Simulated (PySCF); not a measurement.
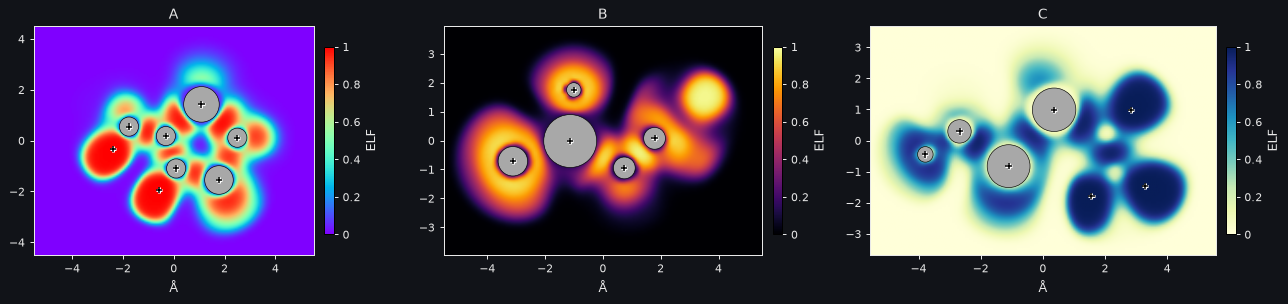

The ELF of 3 systems, each on a plane through atoms (crosses mark nuclei in the plane; grey discs cover the cores).

The calculation used CAM-B3LYP/def2-SVPD, SCF density, gas phase (PySCF).

System 1: C$_{3}$H$_{5}$ClFGa, the plane of atoms C3, Ga4 and F5. Geometry: GFN2-xTB.

```yaml
atoms:
  - { symbol: C, position_ang: [-1.6654, -0.7462, 0.7722] }
  - { symbol: C, position_ang: [-0.8499, -0.4591, -0.2333] }
  - { symbol: C, position_ang: [-0.0590, 0.7846, -0.3225] }
  - { symbol: Ga, position_ang: [1.9223, 0.3716, 0.2021] }
  - { symbol: F, position_ang: [2.1267, -1.2727, 0.8363] }
  - { symbol: Cl, position_ang: [3.7177, 1.4674, 0.1285] }
  - { symbol: H, position_ang: [-1.7997, -0.0724, 1.6036] }
  - { symbol: H, position_ang: [-2.2347, -1.6589, 0.7944] }
  - { symbol: H, position_ang: [-0.7289, -1.1592, -1.0512] }
  - { symbol: H, position_ang: [-0.4107, 1.5574, 0.3648] }
  - { symbol: H, position_ang: [-0.0130, 1.1902, -1.3359] }
```

System 2: C$_{3}$H$_{7}$F$_{3}$SeSi (SMILES CC[SiH2][Se]C(F)(F)F), the plane of atoms Si3, Se4 and C5. Geometry: GFN2-xTB.

```xyz
15

C    -2.1853   -0.7074    0.6813
C    -1.7781    0.3692   -0.3199
Si    0.0424    0.2241   -0.8477
Se    1.2016   -0.1186    1.1435
C     2.9310    0.1924    0.3330
F     3.0378    1.4250   -0.1741
F     3.9014    0.0393    1.2229
F     3.1670   -0.6550   -0.6760
H    -1.5522   -0.6536    1.5701
H    -3.2193   -0.5760    0.9928
H    -2.0804   -1.6999    0.2497
H    -2.4103    0.3087   -1.2049
H    -1.9521    1.3517    0.1224
H     0.3197   -0.9477   -1.6820
H     0.5724    1.4558   -1.4330
```

System 3: C$_{5}$H$_{9}$FSSi, the plane of atoms C3, C4 and H14. Geometry: GFN2-xTB.

```xyz
17

C     2.1641   -0.0932   -0.9639
C     1.3952   -0.9884    0.0058
C     0.0986   -0.3523    0.4126
C    -0.0984    0.1253    1.6465
S    -1.5883    0.8926    2.1317
C    -2.3973    0.9458    0.4990
F    -2.4469    2.2520    0.0642
Si   -1.3562   -0.1104   -0.7432
H     1.5812    0.0738   -1.8667
H     3.1081   -0.5562   -1.2414
H     2.3718    0.8699   -0.5034
H     1.1866   -1.9453   -0.4788
H     2.0082   -1.1803    0.8893
H     0.6212    0.0607    2.4484
H    -3.4339    0.6378    0.6459
H    -1.1391    0.7288   -1.9181
H    -2.0817   -1.3486   -1.0378
```

Question: Match each panel to its system.

Answer: Panel A is system 3, C$_{5}$H$_{9}$FSSi: the plane holds C, S, Si and H. C–C (1.34 Å): the ELF peaks at about 0.90 between the atoms (a short, multiple covalent bond). Panel B is system 1, C$_{3}$H$_{5}$ClFGa: the plane holds C, Ga, F and Cl. Ga–F (1.77 Å): the ELF peaks at about 0.80 in the valence shell of F, 0.5 Å from its nucleus, and is about 0.15 at the midpoint. Panel C is system 2, C$_{3}$H$_{7}$F$_{3}$SeSi: the plane holds Si, Se, C, F and H. C–F (1.33 Å): the ELF peaks at about 0.85 between the atoms; a polar covalent bond.

Cost: 3 timed runs behind this (TDDFT CAM-B3LYP/def2-SVPD; inputs of 11 to 17 atoms) took 62 s to 2.6 min of wall time each, on one thread of Arm Neoverse N1 or Arm Neoverse V1. The hosts were shared, so the times are rough.
